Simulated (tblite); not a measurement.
# Run report: C4H8NOSi2, frequency calculation

System: C4H8NOSi2, multiplicity 2, SMILES O=CC#C[SiH2]NC[SiH2].
Method: GFN2-xTB harmonic vibrations, gas phase (tblite 0.8.0).

It belongs to a series of runs on one base structure; here: H removed from Si.

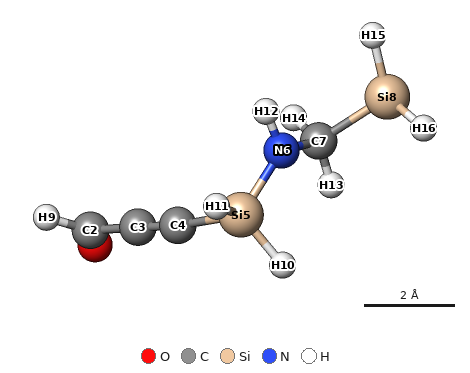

The input geometry (ball-and-stick view, seen at a tilt; atoms are numbered from 1 in the order of the input).

**Summary**

```csv
quantity,value
outcome,converged
total energy,−624.3583 eV
zero-point energy,63.7360 kcal/mol
hardware,"1 CPU thread, shared host"
wall time,0.6 s
peak memory,0.18 GiB
```

**Input**
```
{"job": {"kind": "ir", "xc": "GFN2-xTB", "basis": "xTB"}, "charge": 0, "multiplicity": 2}
O      3.059555    -1.044434     3.481763
C      3.297172    -0.825457     2.317404
C      2.371343    -0.916083     1.242997
C      1.598583    -1.013775     0.312598
Si     0.350198    -0.985119    -1.063018
N     -0.662177     0.406610    -1.009321
C     -1.646855     0.673500     0.024905
Si    -3.140018     1.494207    -0.814689
H      4.309142    -0.515398     1.979018
H     -0.528231    -2.144746    -0.901237
H      1.055900    -0.890456    -2.339275
H     -0.316119     1.258115    -1.424209
H     -1.919512    -0.278201     0.481020
H     -1.224910     1.297334     0.822245
H     -2.840377     2.838382    -1.299655
H     -3.771294     0.654464    -1.821957
```

The first line tells a small driver script what to run in tblite; the rest is the geometry in Å.

Command:
```bash
OMP_NUM_THREADS=1 python <driver script> task.json out
```

**What the program printed**
```
mode    cm-1     km/mol
  1      22.1      3.06
  2      31.8      0.46
  3      39.9      8.36
  4      83.4      0.90
  5     105.6      1.62
  6     131.4      0.47
  7     169.2      6.18
  8     214.4      3.21
  9     225.2      2.75
 10     263.3      5.35
 11     329.4     14.37
 12     441.6     13.19
 13     463.2     54.07
 14     479.4     24.22
 15     499.7    186.35
 16     514.8     97.81
 17     614.5     14.52
 18     675.0     47.85
 19     716.7     87.46
 20     732.1    136.38
 21     742.9     14.36
 22     763.3    220.48
 23     774.9    121.00
 24     840.6     14.49
 25     878.3      5.55
 26    1053.6     82.88
 27    1110.5     60.24
 28    1145.6     27.76
 29    1259.9      7.42
 30    1354.9     18.67
 31    1364.6     35.07
 32    1465.6      0.37
 33    1692.8   1987.28
 34    2224.3    697.07
 35    2243.5    250.70
 36    2263.2    316.98
 37    2288.3    265.25
 38    2331.1    333.28
 39    2717.8    151.91
 40    2879.9     47.51
 41    2986.8     25.68
 42    3449.2      2.02
```

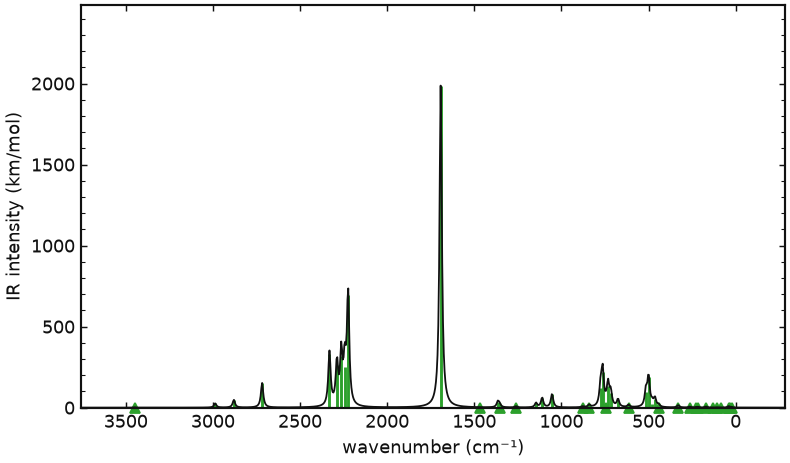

Harmonic infrared spectrum, unscaled: sticks (degenerate modes added up, dark ones marked on the axis) with a Lorentzian envelope of 16 cm⁻¹ full width, scaled to the tallest stick. 42 modes from 22 to 3449 cm⁻¹, none imaginary. The strongest line is at 1693 cm⁻¹ (1987 km/mol).

Hardware used: one thread of Arm Neoverse V2. The machine was shared with other jobs.
